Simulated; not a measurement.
**Si₃H₁₀O₂: geometry relaxation (part 1 of 2)**

Si₃H₁₀O₂, computed with RKS BHLYP/def2-SVP.

The input holds or restrains some coordinates. It belongs to a series of runs on one base structure; here: pulled along the bonds that form and break, towards end A. Figures and captions count atoms from 1; the log counts them from 0 in places.

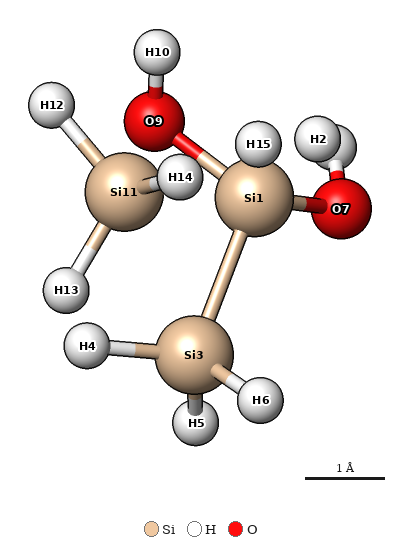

Figure 1. The input geometry (ball-and-stick view, seen at a tilt; atoms are numbered from 1 in the order of the input).

Results in brief

```json
{"quantity": "outcome", "value": "converged under the restraints of the input"}
{"quantity": "total energy", "value": "−27878.3297 eV"}
{"quantity": "mean-field energy", "value": "−27878.3297 eV"}
{"quantity": "largest force (length of the vector) at the end, held atoms and coordinates included", "value": "0.628 eV/Å"}
{"quantity": "hardware", "value": "4 threads of Arm Neoverse V2, 24 GiB of memory available, shared host"}
{"quantity": "wall time", "value": "36 s (CPU time 2.2 min)"}
{"quantity": "peak memory", "value": "0.35 GiB"}
```

The input
```yaml
crystal:
  periodic: [false, false, false]
  atoms:
    - { symbol: Si, position_ang: [0.0, 0.0, 0.0] }
    - { symbol: H, position_ang: [0.0, 0.0, 1.81] }
    - { symbol: Si, position_ang: [2.0935, 0.0, -0.7393] }
    - { symbol: H, position_ang: [2.5508, -1.3762, -0.9079] }
    - { symbol: H, position_ang: [2.1573, 0.6939, -2.0222] }
    - { symbol: H, position_ang: [2.951, 0.6823, 0.2255] }
    - { symbol: O, position_ang: [-0.7913, 1.3709, -0.5594] }
    - { symbol: H, position_ang: [-1.7491, 1.1401, -0.7818] }
    - { symbol: O, position_ang: [-0.7913, -1.3709, -0.5594] }
    - { symbol: H, position_ang: [-1.2459, -1.8365, 0.2129] }
    - { symbol: Si, position_ang: [1.3153, -1.9973, 0.7946] }
    - { symbol: H, position_ang: [0.4966, -3.1999, 0.6724] }
    - { symbol: H, position_ang: [2.5185, -2.1437, -0.0193] }
    - { symbol: H, position_ang: [1.6939, -1.807, 2.1918] }
    - { symbol: H, position_ang: [0.5199, -0.7894, 1.8966] }
basis:
  gaussian: { orbitals: def2-SVP }
hamiltonian:
  xc: { name: BHLYP }
relax:
  f_tol: 0.15
  max_steps: 25
  restrain:
    - { distance: [0, 10], at: 3.42, k: 30.0 }
    - { distance: [14, 1], at: 1.86, k: 30.0 }
    - { distance: [0, 1], at: 1.46, k: 30.0 }
    - { distance: [14, 10], at: 1.46, k: 30.0 }
```

Launch command:
```bash
dft run input.yaml --threads 4 --pin off --max-ram 5120MiB --backend cpu --events-out ev --progress --plain --runs-dir out
```

The program's output
```
The last accepted step is kept in [file] (removed where the run ends without a failure and the disk answers)
Engine: dft, aarch64-unknown-linux-gnu
Functional definition: BHLYP
  parameter a = 0.5
  exchange = (1 - a)*b88_x + a*exact_x
  correlation = lyp_c
1344 factors; integrals over basis functions are off by at most 4.9e-4 eV
mean field evaluation 1: about -27864.9400 eV, gradient 5.6e1 eV
mean field evaluation 2: about -27861.4922 eV, gradient 7.1e1 eV
mean field evaluation 4: about -27870.8275 eV, gradient 1.9e0 eV
mean field evaluation 8: about -27870.8389 eV, gradient 4.7e-2 eV
mean field evaluation 16: about -27870.8389 eV, gradient 7.1e-5 eV
mean field -27870.83891455 eV, -1024.2344385767 hartree, gradient 7.1e-5 eV, S^2 0.000000; 0 other end points of the search recorded, 0 dependent functions left out
the calculation of the forces begins
reference -27870.83911770 eV, -1024.2344460421 hartree; 34, 34 occupied and 98, 98 virtual orbitals, 1344 factors
relax step   1: F+E_penalty+E_count = -27870.83891455 eV  Δ(F+E_penalty+E_count) = +0.000e0 eV  max|allowed force component| = 2.735e0 eV/Å  E_restraint = 28.35549959 eV  max|allowed force component, restraints' pulls added| = 2.966e1 eV/Å  Δτ_max = 0.0000 Å  (28 SCF iters, accepted)
  distance Si 0 - Si 10 = 2.5200 Å
  distance H 14 - H 1 = 0.9492 Å
  distance Si 0 - H 1 = 1.8100 Å
  distance H 14 - Si 10 = 1.8183 Å
these checks for a lower state are left out or cut short: starts, cluster_reference, orbital_swaps, neighbouring_geometries, increment
1345 factors; integrals over basis functions are off by at most 5.0e-4 eV
mean field -27872.28389423 eV, -1024.2875406005 hartree, gradient 3.9e-5 eV, S^2 0.000000; 0 other end points of the search recorded, 0 dependent functions left out
[... from here on the field's lines of each further geometry are left out, up to the last ...]
relax step   2: F+E_penalty+E_count = -27872.28389423 eV  Δ(F+E_penalty+E_count) = -1.445e0 eV  max|allowed force component| = 2.898e0 eV/Å  E_restraint = 12.46520406 eV  max|allowed force component, restraints' pulls added| = 1.941e1 eV/Å  Δτ_max = 0.1950 Å  (31 SCF iters, accepted)
relax step   3: F+E_penalty+E_count = -27873.48888623 eV  Δ(F+E_penalty+E_count) = -1.205e0 eV  max|allowed force component| = 4.451e0 eV/Å  E_restraint = 3.07574247 eV  max|allowed force component, restraints' pulls added| = 7.525e0 eV/Å  Δτ_max = 0.1948 Å  (29 SCF iters, accepted)
relax step   4: F+E_penalty+E_count = -27875.10786524 eV  Δ(F+E_penalty+E_count) = -1.619e0 eV  max|allowed force component| = 4.029e0 eV/Å  E_restraint = 0.47263806 eV  max|allowed force component, restraints' pulls added| = 2.567e0 eV/Å  Δτ_max = 0.1934 Å  (28 SCF iters, accepted)
relax step   5: F+E_penalty+E_count = -27876.34105569 eV  Δ(F+E_penalty+E_count) = -1.233e0 eV  max|allowed force component| = 2.319e0 eV/Å  E_restraint = 0.09942510 eV  max|allowed force component, restraints' pulls added| = 1.677e0 eV/Å  Δτ_max = 0.1947 Å  (27 SCF iters, accepted)
relax step   6: F+E_penalty+E_count = -27877.16379479 eV  Δ(F+E_penalty+E_count) = -8.227e-1 eV  max|allowed force component| = 1.360e0 eV/Å  E_restraint = 0.02277985 eV  max|allowed force component, restraints' pulls added| = 1.360e0 eV/Å  Δτ_max = 0.1950 Å  (25 SCF iters, accepted)
relax step   7: F+E_penalty+E_count = -27877.68497966 eV  Δ(F+E_penalty+E_count) = -5.212e-1 eV  max|allowed force component| = 8.656e-1 eV/Å  E_restraint = 0.00461621 eV  max|allowed force component, restraints' pulls added| = 8.656e-1 eV/Å  Δτ_max = 0.1949 Å  (24 SCF iters, accepted)
relax step   8: F+E_penalty+E_count = -27877.97761902 eV  Δ(F+E_penalty+E_count) = -2.926e-1 eV  max|allowed force component| = 8.470e-1 eV/Å  E_restraint = 0.00504200 eV  max|allowed force component, restraints' pulls added| = 6.991e-1 eV/Å  Δτ_max = 0.1999 Å  (26 SCF iters, accepted)
relax step   9: F+E_penalty+E_count = -27878.15601130 eV  Δ(F+E_penalty+E_count) = -1.784e-1 eV  max|allowed force component| = 5.701e-1 eV/Å  E_restraint = 0.00697223 eV  max|allowed force component, restraints' pulls added| = 3.444e-1 eV/Å  Δτ_max = 0.2000 Å  (26 SCF iters, accepted)
relax step  10: F+E_penalty+E_count = -27878.22739722 eV  Δ(F+E_penalty+E_count) = -7.139e-2 eV  max|allowed force component| = 6.240e-1 eV/Å  E_restraint = 0.01151791 eV  max|allowed force component, restraints' pulls added| = 1.629e-1 eV/Å  Δτ_max = 0.1999 Å  (27 SCF iters, accepted)
relax step  11: F+E_penalty+E_count = -27878.24471151 eV  Δ(F+E_penalty+E_count) = -1.731e-2 eV  max|allowed force component| = 6.653e-1 eV/Å  E_restraint = 0.00969258 eV  max|allowed force component, restraints' pulls added| = 6.344e-1 eV/Å  Δτ_max = 0.1999 Å  (26 SCF iters, accepted)
relax step  12: F+E_penalty+E_count = -27878.29438499 eV  Δ(F+E_penalty+E_count) = -4.967e-2 eV  max|allowed force component| = 5.463e-1 eV/Å  E_restraint = 0.00986881 eV  max|allowed force component, restraints' pulls added| = 3.603e-1 eV/Å  Δτ_max = 0.2000 Å  (27 SCF iters, accepted)
relax step  13: F+E_penalty+E_count = -27878.31552830 eV  Δ(F+E_penalty+E_count) = -2.114e-2 eV  max|allowed force component| = 5.760e-1 eV/Å  E_restraint = 0.00886958 eV  max|allowed force component, restraints' pulls added| = 1.834e-1 eV/Å  Δτ_max = 0.1492 Å  (29 SCF iters, accepted)
relax step  14: F+E_penalty+E_count = -27878.30373283 eV  Δ(F+E_penalty+E_count) = +1.180e-2 eV  max|allowed force component| = 9.937e-1 eV/Å  E_restraint = 0.01526422 eV  max|allowed force component, restraints' pulls added| = 9.937e-1 eV/Å  Δτ_max = 0.1730 Å  (27 SCF iters, rejected (line search))
relax step  15: F+E_penalty+E_count = -27878.32628956 eV  Δ(F+E_penalty+E_count) = -1.076e-2 eV  max|allowed force component| = 5.606e-1 eV/Å  E_restraint = 0.00882349 eV  max|allowed force component, restraints' pulls added| = 7.149e-2 eV/Å  Δτ_max = 0.0865 Å  (24 SCF iters, accepted)
relax step  16: F+E_penalty+E_count = -27878.32902159 eV  Δ(F+E_penalty+E_count) = -2.732e-3 eV  max|allowed force component| = 5.438e-1 eV/Å  E_restraint = 0.01266653 eV  max|allowed force component, restraints' pulls added| = 5.331e-1 eV/Å  Δτ_max = 0.0975 Å  (28 SCF iters, rejected (line search))
the calculation of the forces begins
reference -27878.32966297 eV, -1024.5097185036 hartree; 34, 34 occupied and 98, 98 virtual orbitals, 1344 factors
relax step  17: F+E_penalty+E_count = -27878.32944545 eV  Δ(F+E_penalty+E_count) = -3.156e-3 eV  max|allowed force component| = 5.486e-1 eV/Å  E_restraint = 0.00826946 eV  max|allowed force component, restraints' pulls added| = 9.649e-2 eV/Å  Δτ_max = 0.0476 Å  (23 SCF iters, accepted)
  distance Si 0 - Si 10 = 3.4339 Å
  distance H 14 - H 1 = 1.8751 Å
  distance Si 0 - H 1 = 1.4678 Å
  distance H 14 - Si 10 = 1.4683 Å
1344 factors; integrals over basis functions are off by at most 8.5e-4 eV
mean field evaluation 128: about -27878.3294 eV, gradient 1.0e-2 eV
```

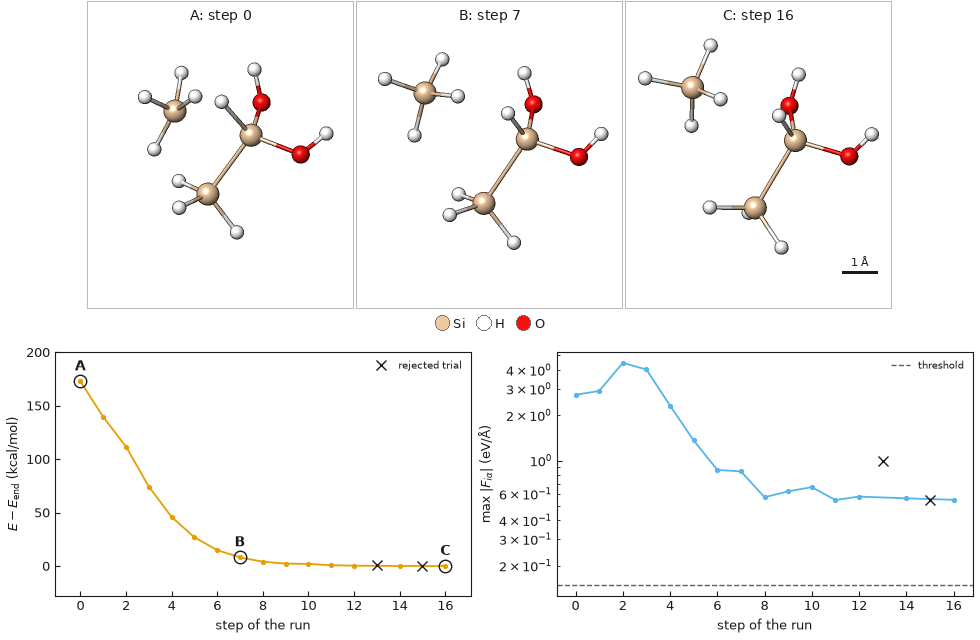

Figure 2. Frames of the restrained relaxation (ball-and-stick view, seen at a tilt) above the curves, on which the letters mark them (the first geometry is step 0 here and step 1 in the log).

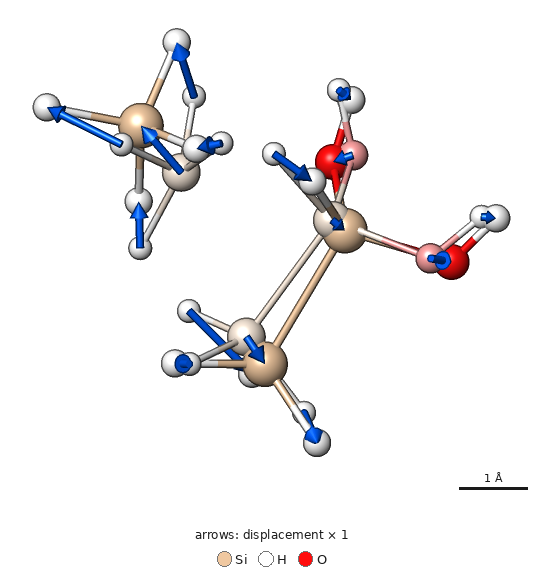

Figure 3. Start (faint) and end (solid) with the displacements as blue arrows, at true length (ball-and-stick view, seen at a tilt). The two geometries are laid on each other by the best rigid fit. H4 moves most after the best rigid fit: 1.34 Å. By element the largest moves are H 1.34 Å, Si 0.96 Å, O 0.57 Å. Distances before and after: Si11–H15 1.818 → 1.468 Å, Si1–H2 1.810 → 1.468 Å, Si1–Si3 2.220 → 2.343 Å, O7–H8 1.010 → 0.953 Å. Among the angles that change: H14–Si11–H15 56.4° → 108.8°, H13–Si11–H15 139.9° → 111.0°, Si1–O7–H8 109.5° → 120.0°. The energy falls by 172.7 kcal/mol in 16 geometry steps. Largest force component: 2.7 eV/Å at the start, 0.55 eV/Å at the end. The line search rejected the trial steps at points 13, 15 (counted from 0) and went back. (Atoms are counted from 1 in the order of the input.)

```
mean field -27878.32944545 eV, -1024.5097105100 hartree, gradient 2.6e-5 eV, S^2 0.000000; 1 other end points of the search recorded, 0 dependent functions left out
the calculation of the forces begins
reference -27878.32966297 eV, -1024.5097185036 hartree; 34, 34 occupied and 98, 98 virtual orbitals, 1344 factors
Total energy: -27878.32966297 eV, -1024.5097185036 hartree
Atom 0 at    -0.051055     0.117976    -0.203583 Å, force    -0.159170     0.239206    -0.476989 eV/Å
Atom 1 at    -0.183839     0.356794     1.238585 Å, force    -0.284058     0.392637     0.064474 eV/Å
Atom 2 at     2.121441     0.408490    -1.032039 Å, force     0.015092     0.012711    -0.007546 eV/Å
Atom 3 at     2.423475    -0.637109    -2.039389 Å, force    -0.004796     0.024667     0.013468 eV/Å
Atom 4 at     2.231143     1.747193    -1.661952 Å, force    -0.001204    -0.023860     0.014394 eV/Å
Atom 5 at     3.118619     0.322733     0.064271 Å, force    -0.009806    -0.005291    -0.016209 eV/Å
Atom 6 at    -0.994646     1.180845    -1.051841 Å, force     0.015473    -0.037201    -0.008290 eV/Å
Atom 7 at    -1.921777     1.263440    -0.847166 Å, force    -0.013200     0.018716     0.014156 eV/Å
Atom 8 at    -0.493002    -1.461595    -0.488761 Å, force    -0.094744     0.006670     0.080508 eV/Å
Atom 9 at    -1.280056    -1.809666    -0.071851 Å, force     0.096490     0.035048    -0.076317 eV/Å
Atom 10 at     1.342986    -2.415888     1.647887 Å, force     0.248499    -0.548550     0.178533 eV/Å
Atom 11 at     0.188889    -3.345005     1.614573 Å, force     0.021117     0.018478     0.003974 eV/Å
Atom 12 at     2.111904    -2.490571     0.387422 Å, force    -0.018434    -0.001657     0.020497 eV/Å
Atom 13 at     2.234449    -2.823564     2.763177 Å, force    -0.006465     0.002711    -0.003415 eV/Å
Atom 14 at     0.870670    -1.047773     1.895169 Å, force     0.195206    -0.134284     0.198760 eV/Å
Dipole moment:    -0.524182     0.017745     0.241513 e Å
```

Trajectory as extended XYZ (Å, eV, eV/Å), 17 frames, from step=1 to step=17
```
15
Properties=species:S:1:pos:R:3:forces:R:3 step=1 energy=-27870.83892
Si    0.0000    0.0000    0.0000   -0.0152   0.8473   0.5959
H     0.0000    0.0000    1.8100   -0.6103   1.0284  -0.6263
Si    2.0935    0.0000   -0.7393    1.0303   1.5938  -1.6102
H     2.5508   -1.3762   -0.9079    0.6297   1.6110  -2.4870
H     2.1573    0.6939   -2.0222    0.0606   0.8181  -0.4964
H     2.9510    0.6823    0.2255    0.3355   0.0074   0.4361
O    -0.7913    1.3709   -0.5594   -2.7347  -1.8271  -0.0400
H    -1.7491    1.1401   -0.7818    2.0203   0.9193   0.3218
O    -0.7913   -1.3709   -0.5594   -2.6752   0.0597   1.9907
H    -1.2459   -1.8365    0.2129    0.9292   0.6900  -2.2239
Si    1.3153   -1.9973    0.7946    0.5865  -2.4529   2.1855
H     0.4966   -3.1999    0.6724   -0.3411  -0.5893   0.3317
H     2.5185   -2.1437   -0.0193    0.1859  -2.0250   1.9716
H     1.6939   -1.8070    2.1918    0.8066  -0.8882   1.5137
H     0.5199   -0.7894    1.8966   -0.2082   0.2075  -1.8633
15
Properties=species:S:1:pos:R:3:forces:R:3 step=2 energy=-27872.28389
Si   -0.0706    0.0970    0.0228    0.2507  -1.1584   2.5754
H    -0.0840    0.1286    1.7206   -0.6694   0.9870  -2.1434
Si    2.0919    0.0142   -0.7475    0.6084   0.9089  -1.2059
H     2.5567   -1.3596   -0.9326    0.4911   1.6840  -2.1955
H     2.1580    0.7034   -2.0284   -0.0549   0.7727  -0.4554
H     2.9540    0.6822    0.2291    0.3420   0.0327   0.3173
O    -0.8252    1.3927   -0.5711   -2.1477   0.1169  -0.9772
H    -1.7475    1.1468   -0.7835    0.7771   0.7436  -0.0260
O    -0.8032   -1.3460   -0.5419   -1.1831   0.6731   1.7352
H    -1.2413   -1.8333    0.2003    0.5869   0.6193  -1.5215
Si    1.3841   -2.1131    0.8939   -0.5494  -0.9786   2.1222
H     0.4893   -3.2153    0.6774   -0.4782  -0.8334   0.3032
H     2.5253   -2.1666    0.0000   -0.0464  -1.2823   1.6794
H     1.7081   -1.8169    2.2256    2.0017  -1.7093   2.6905
H     0.6234   -0.9478    1.8498    0.0713  -0.5761  -2.8982
15
Properties=species:S:1:pos:R:3:forces:R:3 step=3 energy=-27873.48889
Si   -0.1549    0.1991    0.0683    2.8272  -4.4506   1.8769
H    -0.1663    0.2504    1.6131   -0.6086   0.5962  -1.2292
Si    2.0923    0.0235   -0.7586   -0.5000   1.2815  -0.5803
H     2.5634   -1.3356   -0.9629    0.3087   1.1843  -1.7237
H     2.1555    0.7143   -2.0349    0.0569   0.7076  -0.5206
H     2.9588    0.6825    0.2315    0.3751  -0.0111   0.1623
O    -0.8547    1.4194   -0.6004   -2.0771   2.2218  -1.5864
H    -1.7505    1.1583   -0.7897   -0.5870   0.5882  -0.4257
O    -0.7997   -1.3244   -0.5182   -0.5291   1.6375   1.2768
H    -1.2381   -1.8262    0.1872    0.2446   0.3059  -0.7601
Si    1.4414   -2.2259    1.0010   -0.6599  -0.6041   0.6412
H     0.4798   -3.2303    0.6823   -0.5290  -1.0190   0.3231
H     2.5190   -2.1753    0.0229   -0.2352  -0.8793   1.4817
H     1.7543   -1.8557    2.2802    2.5828  -1.8747   3.5938
H     0.7189   -1.1078    1.7926   -0.6694   0.3160  -2.5299
```
